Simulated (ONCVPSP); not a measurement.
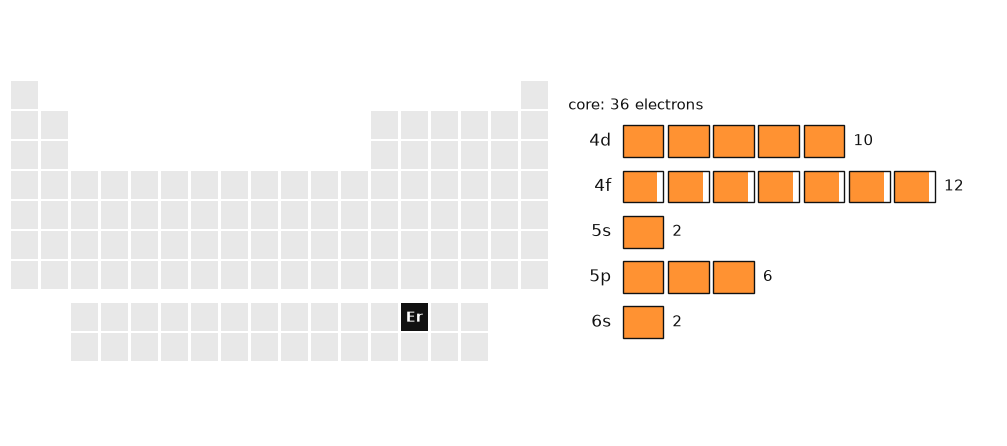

Fig. 1: Left, the place of erbium in the periodic table; right, the valence shells of the reference configuration: a box for each of the 2l + 1 orbitals, shaded by the share of the shell that is filled, with the electron count at the right.

# Pseudopotential generation for Er

- system: erbium (Er, Z = 68), core [Kr], reference valence 4d10 4f12 5s2 5p6 6s2, valence charge 32.
- method: ONCV potential, PBE, non-relativistic, made with ONCVPSP 4.0.1

Input file:
```
# ATOM AND REFERENCE CONFIGURATION
# atsym  z   nc   nv     iexc    psfile
  Er 68.00    8    5        4      upf
#
#   n    l    f
    1    0    2.00
    2    0    2.00
    2    1    6.00
    3    0    2.00
    3    1    6.00
    3    2   10.00
    4    0    2.00
    4    1    6.00
    4    2   10.00
    4    3   12.00
    5    0    2.00
    5    1    6.00
    6    0    2.00
#
# PSEUDOPOTENTIAL AND OPTIMIZATION
# lmax
    3
#
#   l,   rc,      ep,       ncon, nbas, qcut
    0    2.15    0.00    4    8    5.70
    1    1.60    0.00    3    6    5.60
    2    0.55    0.00    4    7   18.10
    3    1.35    0.00    3    8   14.50
#
# LOCAL POTENTIAL
# lloc, lpopt,  rc(5),   dvloc0
    4    2    0.40    0.00
#
# VANDERBILT-KLEINMAN-BYLANDER PROJECTORs
# l, nproj, debl
    0    2    0.60
    1    1    2.80
    2    2    1.00
    3    2    0.20
#
# MODEL CORE CHARGE
# icmod, fcfact, rcfact
    1    0.75    0.00
#
# LOG DERIVATIVE ANALYSIS
# epsh1, epsh2, depsh
   -8.00    5.00    0.04
#
# OUTPUT GRID
# rlmax, drl
    6.00    0.01
#
# TEST CONFIGURATIONS
# ncnf
    4
# nvcnf
#   n    l    f
    5
    4    2   10.00
    4    3   12.00
    5    0    2.00
    5    1    6.00
    6    0    1.00
#
    5
    4    2   10.00
    4    3   12.00
    5    0    2.00
    5    1    6.00
    6    0    0.00
#
    5
    4    2   10.00
    4    3   11.00
    5    0    2.00
    5    1    6.00
    6    0    0.00
#
    5
    4    2    9.00
    4    3   12.00
    5    0    2.00
    5    1    6.00
    6    0    2.00
#
```

The log's header says scalar-relativistic, as this program prints it for non-relativistic runs too.

Hardware: 1 CPU thread, shared host.

Launched with:
```bash
oncvpspnr.x < Er.dat > Er.out
```

Log (extracts):
```
ONCVPSP  (Optimized Norm-Conservinng Vanderbilt PSeudopotential)
scalar-relativistic version 4.0.1

#   n    l    f        energy (Ha)
    1    0    2.00    -1.9634077E+03
    2    0    2.00    -3.1651758E+02
    2    1    6.00    -3.0210642E+02
    3    0    2.00    -7.0364673E+01
    3    1    6.00    -6.3839961E+01
    3    2   10.00    -5.1684063E+01
    4    0    2.00    -1.3460844E+01
    4    1    6.00    -1.0841500E+01
    4    2   10.00    -6.1321501E+00
    4    3   12.00    -2.6980887E-01
    5    0    2.00    -1.6116284E+00
    5    1    6.00    -9.2989744E-01
    6    0    2.00    -1.3045171E-01

Reference configufation results
  iterations    37
  all-electron total energy (Ha)   -1.25017196D+04

Begin loop to  construct optimized pseudo wave functions
and semi-local pseudopoentials for all angular momenta

Calculating optimized projector #   1

 for l=   0

    Fraction of norm inside rc  0.940773
    Optimizing pswf for qcut=   5.71 a_B^-1,  ecut=  16.28 Ha
    Residual kinetic energy error=  2.86D-06 Ha

    Energy error per electron        Cutoff
         Ha          eV             Ha
         0.01000     0.27211        8.22
         0.00100     0.02721       11.21
         0.00010     0.00272       13.34
         0.00001     0.00027       15.43

Calculating optimized projector #   2

 for l=   0

    Fraction of norm inside rc  0.045625
    Optimizing pswf for qcut=   5.71 a_B^-1,  ecut=  16.28 Ha
    Residual kinetic energy error=  2.63D-06 Ha

    Energy error per electron        Cutoff
         Ha          eV             Ha
         0.01000     0.27211        3.05
         0.00100     0.02721        9.67
         0.00010     0.00272       12.65
         0.00001     0.00027       14.98

Calculating optimized projector #   1

 for l=   1

    Fraction of norm inside rc  0.593393
    Optimizing pswf for qcut=   5.59 a_B^-1,  ecut=  15.61 Ha
    Residual kinetic energy error=  7.09D-04 Ha

    Energy error per electron        Cutoff
         Ha          eV             Ha
         0.01000     0.27211        6.04
         0.00100     0.02721       14.75
         0.00010     0.00272       43.01
         0.00001     0.00027       87.27

WARNING wellstate: negative energy specified for n= 5 l=  2
WARNING scattering state with energy  0.25000000
WARNING will be used for the first projector

   Wellstate for l =  2  n =  5
     eigenvalue =   0.2500
     asymptotic potential =   0.7500
     half-point radius =  2.3697

Calculating optimized projector #   1

 for l=   2

    Fraction of norm inside rc  0.472436
    Optimizing pswf for qcut=  18.10 a_B^-1,  ecut= 163.76 Ha
    Residual kinetic energy error=  3.50D-04 Ha

    Energy error per electron        Cutoff
         Ha          eV             Ha
         0.01000     0.27211      113.17
         0.00100     0.02721      143.07
         0.00010     0.00272      486.26
         0.00001     0.00027      608.22

Calculating optimized projector #   2

 for l=   2

    Fraction of norm inside rc  0.030935
    Optimizing pswf for qcut=  18.10 a_B^-1,  ecut= 163.76 Ha
    Residual kinetic energy error=  1.00D-03 Ha

    Energy error per electron        Cutoff
         Ha          eV             Ha
         0.01000     0.27211       92.20
         0.00100     0.02721      163.27
         0.00010     0.00272      652.05
         0.00001     0.00027      776.10

WARNING wellstate: negative energy specified for n= 5 l=  3
WARNING scattering state with energy  0.25000000
WARNING will be used for the first projector

   Wellstate for l =  3  n =  5
     eigenvalue =   0.2500
     asymptotic potential =   0.7500
     half-point radius =  9.7804

Calculating optimized projector #   1

 for l=   3

    Fraction of norm inside rc  0.899291
    Optimizing pswf for qcut=  14.51 a_B^-1,  ecut= 105.25 Ha
    Residual kinetic energy error=  4.49D-06 Ha

    Energy error per electron        Cutoff
         Ha          eV             Ha
         0.01000     0.27211       71.96
         0.00100     0.02721       82.03
         0.00010     0.00272       90.61
         0.00001     0.00027       98.86

Calculating optimized projector #   2

 for l=   3

    Fraction of norm inside rc  0.004713
    Optimizing pswf for qcut=  14.51 a_B^-1,  ecut= 105.25 Ha
    Residual kinetic energy error=  2.94D-09 Ha

    Energy error per electron        Cutoff
         Ha          eV             Ha
         0.01000     0.27211       41.06
         0.00100     0.02721       58.54
         0.00010     0.00272       71.85
         0.00001     0.00027       82.19

Construct Vanderbilt / Kleinmman-Bylander projectors

B matrix Hermiticity error, ll=   0
   1   2    5.6341E-09

  Orthonormal projector coefficients  3.1237E+01  1.5171E+00

B matrix Hermiticity error, ll=   2
   1   2    3.7420E-08

  Orthonormal projector coefficients  5.4146E+01  1.5548E+01

B matrix Hermiticity error, ll=   3
   1   2   -1.4483E-09

  Orthonormal projector coefficients -1.6238E+01 -7.5176E+00

Model core correction analysis
  based on d2Exc/dn_idn_j

d2excae - all-electron derivatives

   -3.150264D-02   -2.261341D-02   -4.864820D-03   -3.383640D-03
   -3.588805D-04
   -2.261352D-02   -2.045916D-02   -9.988741D-03   -7.784104D-03
   -5.434420D-04
   -4.865006D-03   -9.980745D-03   -2.516746D-02   -2.255620D-02
   -8.565883D-04
   -3.384093D-03   -7.789278D-03   -2.264477D-02   -2.170389D-02
   -6.574573D-04
   -3.591054D-04   -5.726555D-04   -1.010469D-03   -8.838336D-04
   -7.434244D-05

d2excps - pseudofunction derivatives with no core correction

   -4.771084D-02   -2.640198D-02   -8.132809D-03   -3.743750D-03
   -5.914551D-04
   -2.640216D-02   -2.706134D-02   -1.314732D-02   -9.269019D-03
   -7.529691D-04
   -8.133091D-03   -1.313942D-02   -2.157008D-02   -2.070517D-02
   -6.785617D-04
   -3.744220D-03   -9.274227D-03   -2.079368D-02   -2.136548D-02
   -5.500770D-04
   -5.916861D-04   -7.822013D-04   -8.325098D-04   -7.765682D-04
   -6.204135D-05

rms 2nd derivative error    4.005876E-03

Polynomial model core charge

d2excps - pseudofunction derivatives with core correction

   -3.255160D-02   -2.092636D-02   -6.547242D-03   -3.315910D-03
   -4.682466D-04
   -2.092641D-02   -2.321074D-02   -1.217684D-02   -8.840901D-03
   -6.779250D-04
   -6.547463D-03   -1.216893D-02   -2.106244D-02   -2.040670D-02
   -6.433906D-04
   -3.316368D-03   -8.846102D-03   -2.049518D-02   -2.116945D-02
   -5.302738D-04
   -4.684723D-04   -7.071454D-04   -7.972851D-04   -7.566898D-04
   -5.953502D-05

rms 2nd derivative error    1.528469E-03

Pseudoatom total energy -531.955764

Diagnostic tests using Vanderbilt-Kleinman-Bylander pseudopotentials
  1 or more projectors used as specified by nproj input data

   l    rcore       rmatch      e in        delta e   norm test  slope test

   0   2.1508619   2.2161667  -1.6116284   0.0000001   1.0000002   1.0000002
   0   2.1508619   2.2161667  -0.1304517   0.0000000   1.0000000   1.0000000

   1   1.6043956   1.6531086  -0.9298974   0.0000626   1.0000021   1.0001144

   2   0.5531856   0.5699816  -6.1321501   0.0000000   1.0000000   0.9999999
   2   0.5531856   0.5699816   0.2500000   0.0000001   1.0000000   1.0000000

   3   1.3569630   1.3981634  -0.2698089  -0.0000036   0.9999909   0.9999884
   3   1.3569630   1.3981634   0.2500000  -0.0000007   1.0000053   1.0000053

 Testing for bound ghosts
   n   l    E NL Schr. Eq   E Basis Diag.   E Cutoff

       0                      -41.544541     57.13  WARNING - GHOST(-)
   1   0       -1.611628       -1.611516     57.13
       0                       -1.289197     57.13  WARNING - GHOST(-)
   2   0       -0.130452       -0.088234     57.13

       1                      -25.934362     38.29  WARNING - GHOST(-)
   2   1       -0.929835       -0.928978     38.29

   3   2       -6.132150       -6.116939    840.77

   4   3       -0.269812       -0.268706    211.43

 Testing for highly-localized positive-energy ghosts
       l    <radius>/rc     E Basis Diag.   E Cutoff

Test configuration 0

   n   l     f        eae           eps        diff
   1   0  2.0000-1963.40771286
   2   0  2.0000 -316.51757668
   2   1  6.0000 -302.10641613
   3   0  2.0000  -70.36467264
   3   1  6.0000  -63.83996141
   3   2 10.0000  -51.68406261
   4   0  2.0000  -13.46084430
   4   1  6.0000  -10.84149986
   4   2 10.0000   -6.13215007   -6.13215007    0.00D+00
   4   3 12.0000   -0.26980887   -0.26981244   -3.57D-06
   5   0  2.0000   -1.61162841   -1.61162829    1.25D-07
   5   1  6.0000   -0.92989744   -0.92983489    6.26D-05
   6   0  2.0000   -0.13045171   -0.13045171    0.00D+00

    Total energies and differences
      AE_ref= -1.25017196D+04  AE_tst= -1.25017196D+04  dif=  0.00D+00
      PS_ref= -5.31955764D+02  PS_tst= -5.31955764D+02  dif= -7.28D-12
      PSP excitation error=  7.28D-12

Test configuration 1

   n   l     f        eae           eps        diff
   1   0  2.0000-1963.64012622
   2   0  2.0000 -316.74931362
   2   1  6.0000 -302.33825820
   3   0  2.0000  -70.59572557
   3   1  6.0000  -64.07104584
   3   2 10.0000  -51.91522708
   4   0  2.0000  -13.69225354
   4   1  6.0000  -11.07294266
   4   2 10.0000   -6.36365620   -6.36418934   -5.33D-04
   4   3 12.0000   -0.50128090   -0.50169007   -4.09D-04
   5   0  2.0000   -1.84347668   -1.84339188    8.48D-05
   5   1  6.0000   -1.16084427   -1.16069945    1.45D-04
   6   0  1.0000   -0.30850952   -0.30850219    7.33D-06

    Total energies and differences
      AE_ref= -1.25017196D+04  AE_tst= -1.25015020D+04  dif=  2.18D-01
      PS_ref= -5.31955764D+02  PS_tst= -5.31738201D+02  dif=  2.18D-01
      PSP excitation error=  6.88D-05

Test configuration 2

   n   l     f        eae           eps        diff
   1   0  2.0000-1963.91481920
   2   0  2.0000 -317.02272188
   2   1  6.0000 -302.61185933
   3   0  2.0000  -70.86785554
   3   1  6.0000  -64.34323415
   3   2 10.0000  -52.18756536
   4   0  2.0000  -13.96506687
   4   1  6.0000  -11.34581771
   4   2 10.0000   -6.63664779   -6.63821099   -1.56D-03
   4   3 12.0000   -0.77412129   -0.77529481   -1.17D-03
   5   0  2.0000   -2.11662011   -2.11635936    2.61D-04
   5   1  6.0000   -1.43176546   -1.43145369    3.12D-04

    Total energies and differences
      AE_ref= -1.25017196D+04  AE_tst= -1.25010951D+04  dif=  6.24D-01
      PS_ref= -5.31955764D+02  PS_tst= -5.31331403D+02  dif=  6.24D-01
      PSP excitation error=  1.14D-04

Test configuration 3

   n   l     f        eae           eps        diff
   1   0  2.0000-1964.63674694
   2   0  2.0000 -317.76836357
   2   1  6.0000 -303.35296856
   3   0  2.0000  -71.64111624
   3   1  6.0000  -65.11525262
   3   2 10.0000  -52.95644944
   4   0  2.0000  -14.71339621
   4   1  6.0000  -12.09128526
   4   2 10.0000   -7.37524941   -7.34205043    3.32D-02
   4   3 11.0000   -1.47655855   -1.44573530    3.08D-02
   5   0  2.0000   -2.68826317   -2.69585524   -7.59D-03
   5   1  6.0000   -1.97218148   -1.97201736    1.64D-04

    Total energies and differences
      AE_ref= -1.25017196D+04  AE_tst= -1.24999784D+04  dif=  1.74D+00
      PS_ref= -5.31955764D+02  PS_tst= -5.30226568D+02  dif=  1.73D+00
      PSP excitation error=  1.21D-02

Test configuration 4

psatom: WARNING lschvkbb convergence error n,l,iter=   4   3  24
ea(ii),et,emin,emax -8.258671E-01 -9.084538E-01 -9.084538E-01 -9.084538E-01
run_config: WARNING for fully non-local PS atom, stg. 2
 WARNING no output for configuration 5
```

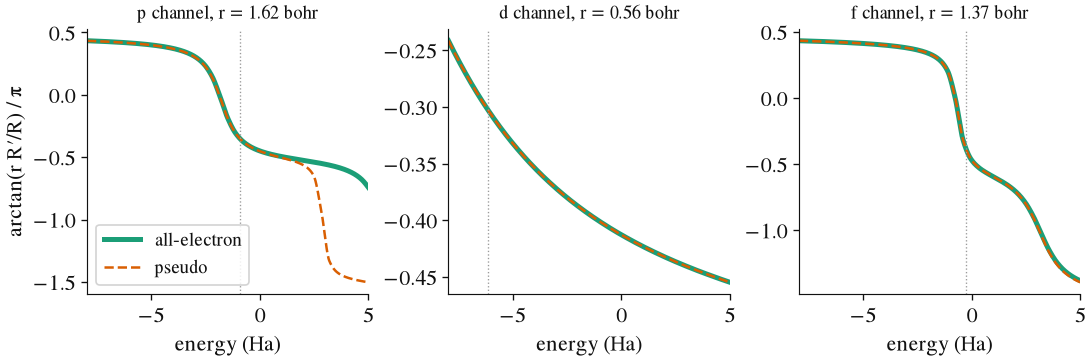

Fig. 2: Unwrapped phase arctan(r R′/R) in units of π against energy, all-electron (solid) and pseudo (dashed); the pseudo phase is matched to the all-electron one at the reference energy. Here R(r) is the radial function. The dotted line marks the reference energy of the channel. Not drawn: s: not judged, the stored energies step over a narrow level.

- Poles, where the radial function vanishes at the test radius: p: all-electron at 1.1 Ha, pseudo at 0.9 and 4.9 Ha; d: all-electron at no energy in the range, pseudo at no energy in the range; f: all-electron at 0.1 Ha, pseudo at 0.1 Ha.
- Range over which the phases agree within 0.05 rad: p: up to about 1.4 Ha; d: over the whole range drawn; f: up to about 3.4 Ha. The potential isn't sound: its ghost test gives GHOST(-) flagged for s at -1130.5 eV, s at -35.1 eV, p at -705.7 eV; no localised positive-energy state flagged.

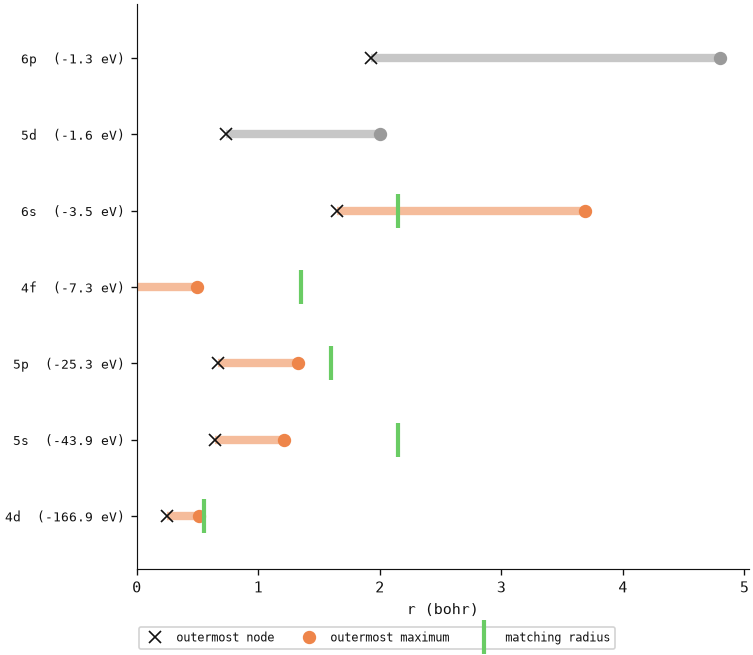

Fig. 3: Outer shells of the all-electron reference atom: each bar runs from the outermost node (or the nucleus) to the outermost maximum of u(r); the tick is the radius chosen for the pseudo-wave. Shells without a tick have no pseudo-wave of their own. Levels, nodes and maxima are from ld1.x, non-relativistic.

- Radii against the shells: 4d: 0.55 bohr, outside the maximum; 5s: 2.15 bohr, outside the maximum; 5p: 1.60 bohr, outside the maximum; 4f: 1.35 bohr, outside the maximum; 6s: 2.15 bohr, between node and maximum.

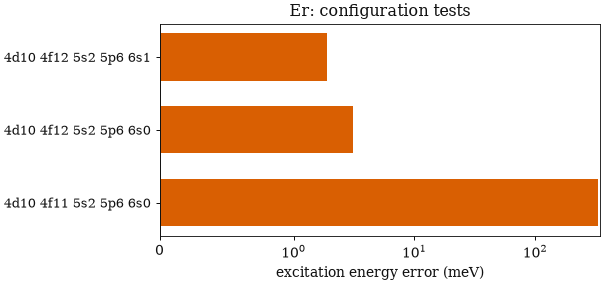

Fig. 4: Errors, all-electron minus pseudo, of the energies of valence configurations relative to the unpolarised reference 4d10 4f12 5s2 5p6 6s2. Not all tests gave a result: 1 of 4 tests not solved.

- Worst configuration: 4d10 4f11 5s2 5p6 6s0 (charge +3): the error is +329 meV on an all-electron energy of +47.38 eV relative to the reference, or 0.69 %.
- Errors in meV: 4d10 4f12 5s2 5p6 6s1: +1.9; 4d10 4f12 5s2 5p6 6s0: +3.1; 4d10 4f11 5s2 5p6 6s0: +329.
- Configurations within 10 meV and within 50 meV: 2 and 2 of 3.

Results in brief:

- outcome: generated, with a ghost state
- cutoffs needed: 143 Ha and 486 Ha (the cutoffs at which the residual kinetic energy of the hardest occupied pseudo-wave falls to 1 and 0.1 mHa per electron)
- ghost test: GHOST(-) flagged for s at -1130.5 eV, s at -35.1 eV, p at -705.7 eV; no localised positive-energy state flagged
- configuration tests: 1 of 4 tests not solved
- rms error of d²Exc/dni dnj: 4.01 mHa without and 1.53 mHa with the model core
- largest excitation error among the tests solved: +329 meV (all-electron minus pseudo) for 4d10 4f11 5s2 5p6 6s0
- range over which the phases arctan(r R′/R) at the test radius agree within 0.05 rad (a looser test near the poles than one of phase shifts): p: up to about 1.4 Ha; d: over the whole range computed; f: up to about 3.4 Ha; s: not judged, the stored energies step over a narrow level
- wall time: 5.1 s

Remarks:

The potential has a bound ghost state, so it can't be used as it stands. An excitation error of 329 meV in its own tests makes this a poorly transferable potential. The scattering phases part by more than π/2 and stay apart in p from about 3.0 Ha: a level there is either far displaced or one that only the pseudo-atom has. Warnings of the program, in the generation or the tests: wellstate: negative energy specified for n= 5 l= 2; wellstate: negative energy specified for n= 5 l= 3; psatom: WARNING lschvkbb convergence error n,l,iter= 4 3 24.
